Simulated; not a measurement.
Wannier-function calculation of C

The run: Wannier-function calculation of C (Fd-3m, 2 atoms in the cell). Method and program: maximally localised Wannier functions of r2SCAN bands, plane waves, PAW, no spin polarisation.

The structure was built on a prototype by a generator. The geometry comes from this level: r2SCAN. It belongs to a series of runs on one base structure; here: all s p, disentangled. Figures and captions count atoms from 1; the log counts them from 0 in places.

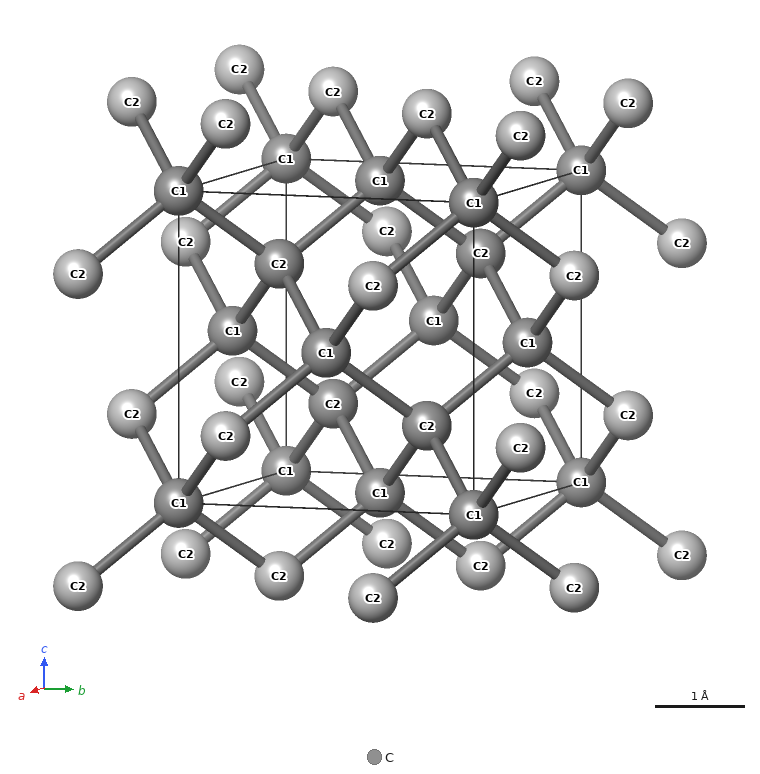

Fig. 1: The structure (ball-and-stick view of the cell 4 times as large as that of the calculation, set on its symmetry axes, seen slightly off an axis; neighbours outside the cell are drawn fainter; atoms are numbered from 1 in the order of the input). An atom can appear more than once, as a periodic image. Near neighbours in the periodic cell (some may lie outside the picture): C has 4 C at 1.54 Å.

Key numbers

- outcome: converged
- space group (tolerance 0.01 Å): Fd-3m (227)
- electrons treated: 8
- free energy: −503.1115 eV
- total spread of the Wannier functions: 6.637 Å²
- Fermi energy: 13.387 eV
- gap on the k-point mesh: 4.41 eV
- hardware: 4 threads of Arm Neoverse V2, 24 GiB of memory available, shared host
- wall time: 1.6 s (CPU time 4.6 s)
- peak memory: 0.3 GiB

Input file
```yaml
crystal:
  lattice:
    - [0.0, 1.7801241411, 1.7801241411]
    - [1.7801241411, 0.0, 1.7801241411]
    - [1.7801241411, 1.7801241411, 0.0]
  atoms:
    - { symbol: C, position: [0.0, 0.0, 0.0] }
    - { symbol: C, position: [0.25, 0.25, 0.25] }
kpoints:
  mp_grid: { grid: [10, 10, 10] }
  band_path:
    path:
      - [[0.0, 0.0, 0.0], [0.5, 2.325674755553e-35, 0.5], [0.625, 0.25, 0.625]]
      - [[0.375, 0.375, 0.75], [0.0, 0.0, 0.0], [0.5, 0.5, 0.5], [0.5, 0.25, 0.75], [0.5, 2.325674755553e-35, 0.5]]
    npoints: 10
hamiltonian:
  xc: r2scan
scf:
  occupations: { method: fixed }
  n_extra_bands: 8
output:
  forces: false
  stress: false
  eigenvalues: true
  wannier:
    kmesh: [8, 8, 8]
    projections: [{ species: C, l: s, shell: 2 }, { species: C, l: p, shell: 2 }]
    minimise: true
    write_hr: true
    conv_tol: 1.0e-08
    max_iter: 3000
    disentanglement: { window: [-12.61, 33.79], frozen_window: [5.39, 19.29] }
  write_density: true
  write_potential: true
  elf: true
  volumetric_format: npy
```

File wannier.win
```
! dft wannier90 interface
! projections by site (counted from 0) and shell: 0 2S, 1 2S, 0 2P, 1 2P
! states of the run's bands (counted from 1): 1-9
num_bands = 9
num_wann  = 8
num_iter  = 2000
conv_tol = 1e-8
conv_window = 5
dis_win_min = -12.61
dis_win_max = 33.79
dis_froz_min = 5.39
dis_froz_max = 19.29
dis_num_iter = 10000
guiding_centres = true
write_hr = true

begin unit_cell_cart
Ang
                      0.0             1.7801241411             1.7801241411
             1.7801241411                      0.0             1.7801241411
             1.7801241411             1.7801241411                      0.0
end unit_cell_cart

begin atoms_frac
C                        0.0                      0.0                      0.0
C                       0.25                     0.25                     0.25
end atoms_frac

mp_grid = 8 8 8
```

Launch command:
```bash
dft run input.yaml --threads 4 --pin off --max-ram 3686MiB --backend cpu --events-out ev --progress --plain --runs-dir out
```

Log
```
scf.n_extra_bands = 8 over 4 filled bands (N_el = 8.0): the run solves 12 bands
Engine: dft, aarch64-unknown-linux-gnu
Pseudopotentials: kind: paw
Pseudopotential: C, paw, valence charge 4, recommended cutoff 500 eV (meta_gga), C.paw
Functional definition: r2SCAN
  parameter k0 = 0.174
  parameter k1 = 0.065
  parameter a1 = 4.9479
  exchange = r2scan_x(k0 = k0, k1 = k1, a1 = a1)
  correlation = r2scan_c
Crystal: 2 atoms, lattice volume = 11.282 Å³
Basis set: ecut = 500 eV, 283 PW (Γ), exchange–correlation on 80×80×80 points (64 copies of the dense FFT grid, shifted against one another)
Bands: 12, of which v1, the nominal top of the filled ones, is band 4 counted from 1 (3 counted from 0)
Symmetry: 48 space group operations
Space group: Fd-3m (ITA 227), of the structure as read, at distance tolerance 2.2e-5 Å
k-points: 47 of 1000
Non-local potential: C, projectors of the file, l = 0: 2, l = 1: 2, l = 2: 1
PAW form: soft (Blöchl's): semilocal exchange-correlation on the pseudo side does not see the compensation charge
PAW frozen core: C, regenerated for the run's functional (the file was generated under x = pbe(κ = 0.804, μ = 0.2195149727645171), c = pbe(β = 0.06672455060314922))
PAW one-centre angular grid: C, 302 points (default); XC on 239 of its mesh's 2573 points in the sphere
Initial density: superposition of atomic densities (neutral atoms: chi_scale 0, normalization atom), corrected by the library's trained network
Initial wavefunctions: pseudopotential atomic-orbital guess
Functional: x = r2scan, c = r2scan; τ floored in thin density (d = 2e-4 eV/Å³)
SCF iter   1: F=—  HF=-503.055152 eV  |F-HF|=—  |Δ(HF+E_count)|=         —  Δρ=8.87e-3  dr2=2.39e-3  dr2_τ=3.87e-1  ethr=1.77e-3  ⟨swp⟩=4.0  Hψ=2792  notcnv=0  defer=256
preconditioner: auto → none  [insulator: Δε(μ)=4.344 eV  Ē_g=28.430 eV  n_scr=0 (ndim 8)  ℏωp=31.3 eV  f_vac=0.000  ε∞_Penn≈2.2]
SCF iter   2: F=—  HF=-503.111392 eV  |F-HF|=—  |Δ(HF+E_count)|=   5.62e-2  Δρ=5.57e-3  dr2=9.66e-4  dr2_τ=5.84e-5  ethr=2.99e-5  ⟨swp⟩=2.4  Hψ=1251  notcnv=0  defer=277
SCF iter   3: F=—  HF=-503.111421 eV  |F-HF|=—  |Δ(HF+E_count)|=   2.90e-5  Δρ=1.83e-3  dr2=1.13e-4  dr2_τ=1.60e-5  ethr=1.21e-5  ⟨swp⟩=3.0  Hψ=665  notcnv=0  defer=279
SCF iter   4: F=—  HF=-503.111453 eV  |F-HF|=—  |Δ(HF+E_count)|=   3.16e-5  Δρ=3.64e-4  dr2=4.44e-6  dr2_τ=2.95e-7  ethr=1.41e-6  ⟨swp⟩=1.3  Hψ=458  notcnv=0  defer=170
SCF iter   5: F=—  HF=-503.111455 eV  |F-HF|=—  |Δ(HF+E_count)|=   2.67e-6  Δρ=8.99e-5  dr2=2.76e-7  dr2_τ=3.07e-8  ethr=5.55e-8  ⟨swp⟩=1.3  Hψ=455  notcnv=0  defer=144
SCF iter   6: F=-503.111455 eV  HF=-503.111455 eV  |F-HF|=9.88e-10  |Δ(HF+E_count)|=   1.63e-7  Δρ=5.64e-6  dr2=1.01e-9  dr2_τ=1.57e-10  ethr=1.25e-9  ⟨swp⟩=7.1  Hψ=2761  notcnv=0
SCF 1 converged in 6 iterations: F = -503.111455 eV  dr2 = 1.01e-9
  greatest PAW one-centre occupation: 0.659 electrons in one spin orbital (limit 2), on the C atom at site 1 (counted from 0), in its partial waves of l = 0
```

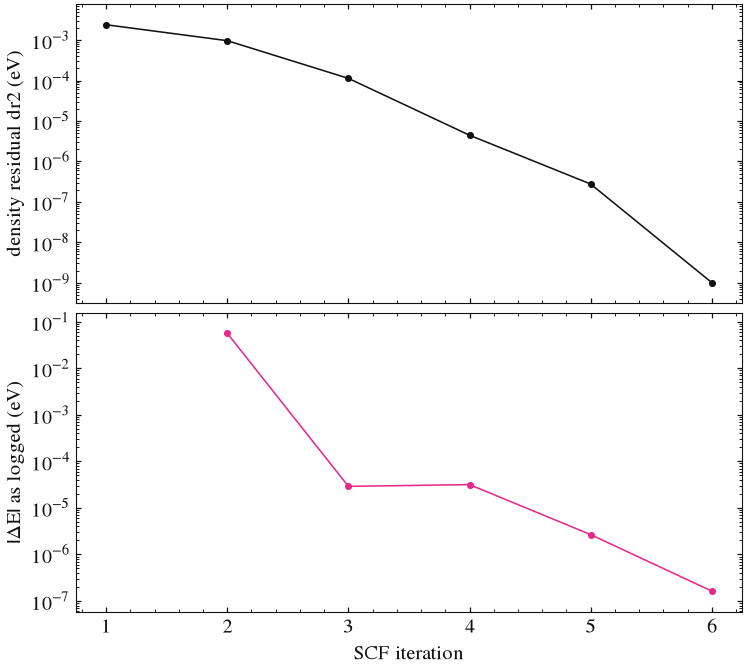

Fig. 2: Convergence of the self-consistent field: density residual dr2 and size of the energy change against the SCF iteration. The residual falls at every step.

```
NSCF: frozen V_eff on 62 k-points
NSCF: frozen V_eff on 32 k-points
the Wannier pass solved 32 of the 512 points of its mesh, and has the states at the others by symmetry: states obtained by the crystal's operations at points that were solved too leave a residual of 3.67e-13 eV (read by the count's bands and the next), within 5.56e-6 eV
SCF converged after 6 iterations
Free energy (F): -503.111455 eV
Harris-Foulkes:  -503.111455 eV  (|F-HF|=9.88e-10)
Internal energy: -503.111455 eV  (E = F + TS)
E sigma→0 (E₀):  -503.111455 eV
Fermi energy:    13.387457 eV
--- Per-component energies (eV) ---
  E_band       = 30.781640
  E_kinetic    = 184.522152
  E_local      = -120.750655  (includes V_loc(G=0)·N_el)
  E_nonlocal   = 52.587134
  E_hartree    = 26.605542
  E_xc         = -95.962058
  E_vxc        = -132.609458  (∫ρ·V_xc dr)
  E_paw        = -201.468199  (= ΣΔE_a)
  E_vpaw       = -13.175768  (= ΣTr[D̂ρ^β])
  E_aug_tail   = 0.000008  (compensation charges beyond the density's cutoff)
  E_vtau       = 6.997163  (kinetic-family band-sum trace: ∫τ·v_τ [+ j·A + Jᵃ·Aᵃ] dr)
  E_ewald      = -348.595832
  E_core_change = -0.049547  (= ΣΔE_core)
  E_smearing   = -0.000000  (= −TS)
  E_closure    = -0.000000  (closes the sum)
  Σ components = -503.111455   (vs F -503.111455, Δ=0.00e0)
--- Band table (eV; the first three rows and the last of 47) ---
  k-point 0: bands = ["-9.3609", "13.3875", "13.3875", "13.3875", "19.2830", "19.2830", "19.2830", "27.2914", "33.8168", "40.7784", "40.7784", "42.2584"]
  k-point 1: bands = ["-9.0709", "11.5911", "12.9104", "12.9104", "19.9106", "19.9106", "20.2911", "27.5832", "34.2999", "38.3221", "38.3221", "41.2835"]
  k-point 2: bands = ["-8.2066", "8.1816", "11.9762", "11.9762", "21.1181", "21.1181", "21.5359", "28.3925", "35.1212", "36.7695", "36.7695", "40.2811"]
  k-point 46: bands = ["0.4632", "0.4632", "4.8421", "4.8421", "23.3187", "23.3187", "27.6887", "27.6887", "36.1975", "36.1975", "45.3680", "45.3680"]
Wannier search: line search 1 of at most 3000: gauge-dependent spread (as the search counts it) 2.8218665 Å², largest recent change 7.4e-1 Å² and fall left 9.7e-4 Å² against conv_tol 1.0e-8 Å², 0 stops escaped
```

File v_z.tsv
```
# z_ang	v_es[eV]	v_tot[eV]
# format = dft-planar-average/11
# xc	r2scan
# density_cutoff_ev	2000
# datasets	C=:simpson_from_first_knot:soft:shift=0
# lattice	0.000000000	1.780124141	1.780124141
# lattice	1.780124141	0.000000000	1.780124141
# lattice	1.780124141	1.780124141	0.000000000
# sites	2
# site	6	0.000000000	0.000000000	0.000000000
# site	6	0.890062071	0.890062071	0.890062071
0.000000	-4.573809e0	-2.092077e1
0.125874	-6.282826e0	-2.326733e1
0.251748	-7.147768e0	-2.441767e1
0.377621	-7.147768e0	-2.441767e1
0.503495	-6.282826e0	-2.326733e1
0.629369	-4.573809e0	-2.092077e1
0.755243	-2.224107e0	-1.771400e1
0.881116	4.678782e-1	-1.414960e1
1.006990	3.361632e0	-1.036818e1
1.132864	6.299808e0	-6.478793e0
1.258738	8.931070e0	-2.990194e0
1.384612	1.083837e1	-5.430881e-1
1.510485	1.175347e1	5.776452e-1
1.636359	1.175347e1	5.776452e-1
1.762233	1.083837e1	-5.430881e-1
1.888107	8.931070e0	-2.990194e0
2.013981	6.299808e0	-6.478793e0
2.139854	3.361632e0	-1.036818e1
2.265728	4.678782e-1	-1.414960e1
2.391602	-2.224107e0	-1.771400e1
```

File wannier.spreads.toml
```
omega_i_ang2 = 5.601513200898836
omega_d_ang2 = 0.06023988918886668
omega_od_ang2 = 0.975177622221019
omega_total_ang2 = 6.636930712308722
least_projectability = 0.5494860919618514
b_vectors_match_mmn = true
n_iter = 22
converged = true
rejected_fitted_steps = 0
dis_converged = true
dis_n_iter = 26
dis_n_moved = 0
dis_level_miss = 0.0006710031452324862

[[wannier]]
r = [0.280150738973504, -0.28015075085182956, 0.2801507455804321]
spread = 0.829616334155768

[[wannier]]
r = [-0.28015074077354996, 0.2801507494279214, 0.28015074394731815]
spread = 0.8296163377768033

[[wannier]]
r = [0.6099113288209518, 0.6099113280680267, 1.1702128216561312]
spread = 0.829616338893568

[[wannier]]
r = [1.1702128170930899, 1.170212818379621, 1.1702128090798232]
spread = 0.8296163394592933

[[wannier]]
r = [0.6099113226203534, 1.1702128122310607, 0.6099113252816736]
spread = 0.8296163395269978

[[wannier]]
r = [0.28015075064933026, 0.28015073995930717, -0.28015074414807145]
spread = 0.8296163396651544

[[wannier]]
r = [1.1702128134960128, 0.609911323360527, 0.6099113263249472]
spread = 0.8296163404165511

[[wannier]]
r = [-0.2801507486981174, -0.280150738694192, -0.28015074546972346]
spread = 0.8296163424145421

[[curvature_check]]
after_line_search = 9
omega_tilde_before_ang2 = 2.8176194097967295
krylov_steps = 120
lowest_ritz_value_ang2 = -1.3515696501757448
residual_ang2 = 5.512638876519622e-18
settled = true
first_negative_step = 3
curvature_along_ang2 = -0.9170999294722761
angle_rad = 1.1510728114364335
omega_tilde_after_ang2 = 1.817227853478185
outcome = "escaped"

[[curvature_check]]
after_line_search = 22
omega_tilde_before_ang2 = 1.0354175114098856
krylov_steps = 31
lowest_ritz_value_ang2 = 0.7367815869127953
residual_ang2 = 6.673044963772731e-9
settled = true
outcome = "no-negative-curvature"
```

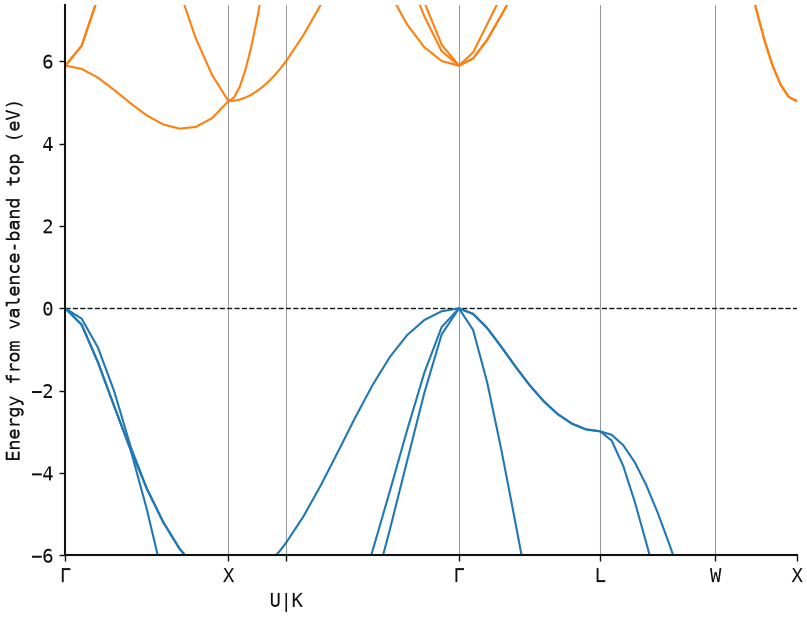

Fig. 3: Band structure along Γ–X–U|K–Γ–L–W–X, with energies from the valence-band top. There is a gap of 4.37 eV on this path, indirect, from Γ to between Γ and X.

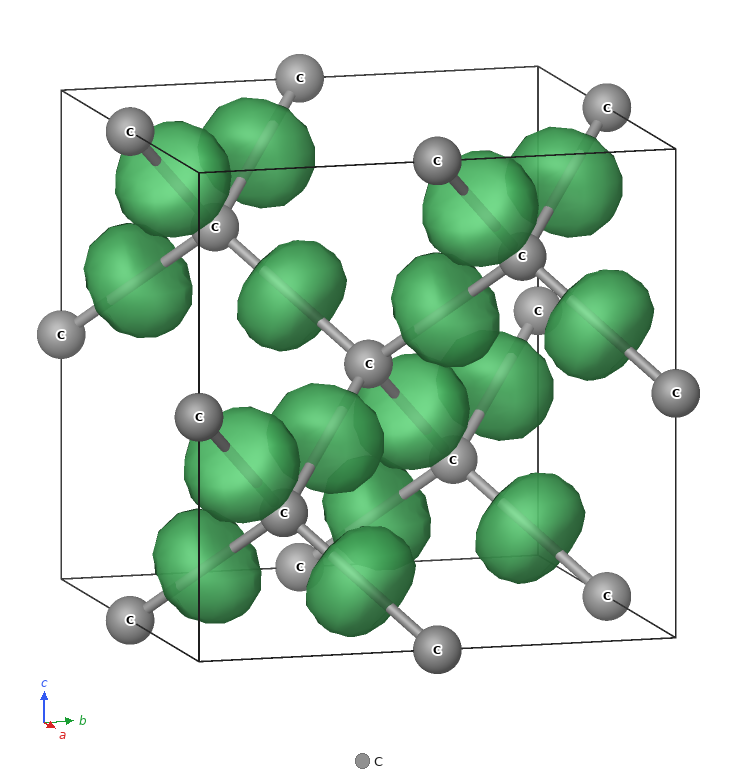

Fig. 4: Isosurface of the ELF at 0.8 (green), seen slightly off an axis. Only the valence region is drawn (cores and ρ < 0.01 e/Å³ removed). Sticks mark near contacts. The outline is the cell set on symmetry axes. The ELF exceeds this value in 16 regions between bonded C–C atoms (shared pairs), counted in one cell of 8 atoms. Along the contacts the grid gives the following. In a PAW calculation such maps are meaningful between the atoms, not at the nuclei.

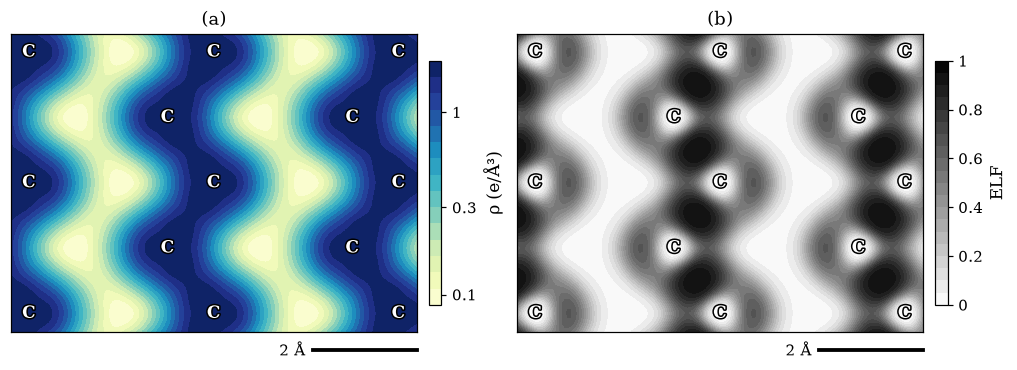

Fig. 5: (a) valence electron density; (b) electron localisation function on the (011) plane of the conventional cell. C–C (1.54 Å): ρ is about 1.7 e/Å³ halfway; the ELF peaks at about 0.95 between the atoms, which marks a covalent bond. Away from the nuclei the density in this plane falls to 0.09 e/Å³ at its lowest.
